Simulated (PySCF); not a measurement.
# NMR shielding calculation, with input and output: C5H4F2N2O

- system: C5H4F2N2O, SMILES FC(F)Oc1ccnnc1
- method: GIAO PBE0/pcSseg-1 NMR shielding, non-relativistic, gas phase (PySCF 2.14.0)

The geometry comes from this level: GFN2-xTB, MD frame at 800 fs, 600 K. It belongs to a series of runs on one base structure; here: MD frame at 800 fs, 600 K. Figures and captions count atoms from 1; the log counts them from 0 in places.

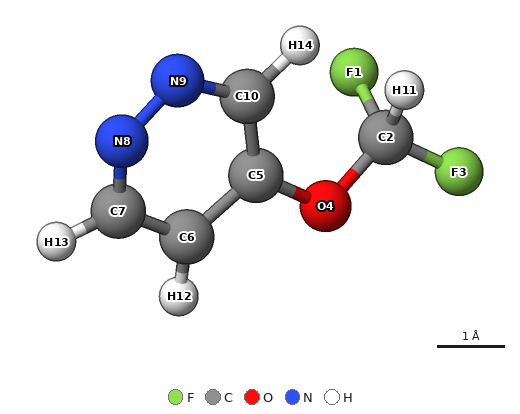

**Figure 1.** The input geometry (ball-and-stick view, seen at a tilt; atoms are numbered from 1 in the order of the input). Bond lengths as drawn: C–C 1.36 to 1.42 Å, C–F 1.35 to 1.41 Å, C–H 1.05 to 1.13 Å, C–N 1.30 to 1.35 Å, C–O 1.41 to 1.42 Å and N–N 1.25 Å.

Input file
```
{"job": {"kind": "nmr", "xc": "PBE0", "basis": "pcSseg-1", "pop": false}, "charge": 0, "multiplicity": 1}
F      2.160100    -1.408300    -1.024400
C      2.086600    -0.059000    -0.619300
F      3.258900     0.495300    -0.990100
O      1.871300     0.152000     0.755900
C      0.538100    -0.181100     1.129600
C      0.311100    -0.180100     2.517000
C     -0.946900    -0.489900     2.931500
N     -1.967100    -0.543100     2.126900
N     -1.834800    -0.646900     0.887100
C     -0.619300    -0.416200     0.349000
H      1.256800     0.241200    -1.327900
H      1.054000    -0.106500     3.254300
H     -1.321000    -0.672600     3.901400
H     -0.582700    -0.362700    -0.753000
```

The first line tells a small driver script what to run in PySCF; the rest is the geometry in Å.

Launched with:
```bash
OMP_NUM_THREADS=1 python <driver script> task.json out
```

What the program printed
```
coarse grid: 13296 points
cycle   1  E = -576.3617591582  dE =  1.976e+00  |g| = 9.084e-01  |ddm| = 3.712e+00
cycle   2  E = -576.1634827855  dE =  1.983e-01  |g| = 1.426e+00  |ddm| = 1.552e+00
cycle   3  E = -576.5096056554  dE = -3.461e-01  |g| = 1.199e-01  |ddm| = 9.786e-01
cycle   4  E = -576.5105769544  dE = -9.713e-04  |g| = 9.881e-02  |ddm| = 1.745e-01
cycle   5  E = -576.5129576981  dE = -2.381e-03  |g| = 1.317e-02  |ddm| = 1.123e-01
cycle   6  E = -576.5129841426  dE = -2.644e-05  |g| = 7.425e-03  |ddm| = 1.961e-02
cycle   7  E = -576.5129975567  dE = -1.341e-05  |g| = 1.715e-03  |ddm| = 7.619e-03
cycle   8  E = -576.5129982237  dE = -6.670e-07  |g| = 4.627e-04  |ddm| = 1.775e-03
final grid: 133928 points
cycle   9  E = -576.5932876027  dE = -3.819e-05  |g| = 1.226e-02  |ddm| = 3.919e-02
cycle  10  E = -576.5932485985  dE =  3.900e-05  |g| = 1.934e-02  |ddm| = 2.191e-02
cycle  11  E = -576.5933148714  dE = -6.627e-05  |g| = 1.848e-03  |ddm| = 1.354e-02
cycle  12  E = -576.5933155939  dE = -7.225e-07  |g| = 5.872e-04  |ddm| = 2.016e-03
cycle  13  E = -576.5933156580  dE = -6.411e-08  |g| = 2.056e-04  |ddm| = 7.077e-04
cycle  14  E = -576.5933156667  dE = -8.750e-09  |g| = 7.702e-05  |ddm| = 2.587e-04
cycle  15  E = -576.5933156679  dE = -1.197e-09  |g| = 1.652e-05  |ddm| = 6.941e-05
cycle  16  E = -576.5933156680  dE = -5.048e-11  |g| = 3.624e-06  |ddm| = 1.681e-05
```

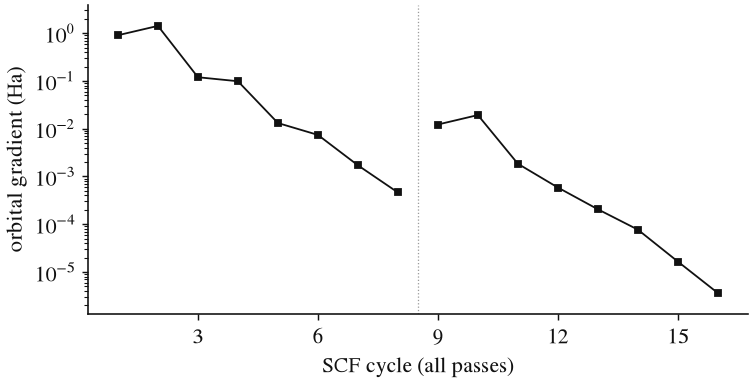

**Figure 2.** Convergence of the self-consistent field: orbital gradient against the SCF cycle. The dotted line marks the change from a coarse to the final integration grid. The first 8 cycles use a coarse grid, the final grid takes over at cycle 9, and the field converges after 16 cycles in all.

```
converged SCF energy = -576.5933156680

GIAO shielding tensors (ppm)
atom      isotropic    diamagn.    paramagn.     s11        s22        s33       span
  0 F      237.412     473.399    -235.986    126.570    232.106    353.562    226.992
  1 C       54.940     245.279    -190.340     31.235     61.236     72.348     41.113
  2 F      270.837     467.131    -196.294    180.294    297.790    334.428    154.134
  3 O      144.763     399.167    -254.404     83.420    159.092    191.779    108.359
  4 C       18.018     254.863    -236.845    -76.658     15.926    114.785    191.442
  5 C       72.270     250.696    -178.426    -22.819     59.992    179.638    202.458
  6 C       37.569     249.954    -212.385    -79.892     47.816    144.784    224.676
  7 N     -203.831     324.067    -527.899   -684.960   -195.466    268.932    953.892
  8 N     -201.904     321.379    -523.283   -650.309   -198.584    243.181    893.490
  9 C       40.899     254.230    -213.330    -67.588     42.469    147.817    215.405
 10 H       23.067      29.561      -6.495     20.629     22.147     26.423      5.794
 11 H       25.276      30.268      -4.992     21.465     23.888     30.474      9.009
 12 H       22.128      28.266      -6.138     18.385     20.123     27.877      9.492
 13 H       21.861      32.008     -10.147     16.616     19.802     29.164     12.549
```

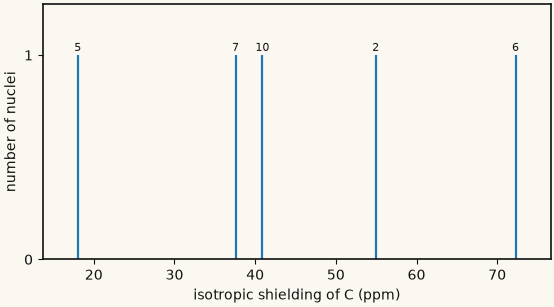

**Figure 3.** Isotropic shieldings of the carbon nuclei in this fixed geometry, labelled by atom number; shielding grows to the right, so chemical shift grows to the left. The least shielded is C5 (18.0 ppm), the most shielded C6 (72.3 ppm).

Results in brief

```csv
quantity,value
outcome,converged
total energy,−576.593316 hartree
HOMO,−6.93 eV
LUMO,−1.82 eV
dipole moment,1.95 D
"isotropic shielding, F",237.4 to 270.8 ppm
"isotropic shielding, C",18.0 to 72.3 ppm
"isotropic shielding, O",144.8 ppm
"isotropic shielding, N",−203.8 to −201.9 ppm
"isotropic shielding, H",21.9 to 25.3 ppm
hardware,"1 CPU thread, shared host"
wall time,81 s
peak memory,0.86 GiB
```

Hardware: one thread of Intel Xeon at 2.5 GHz. The machine was shared with other jobs.
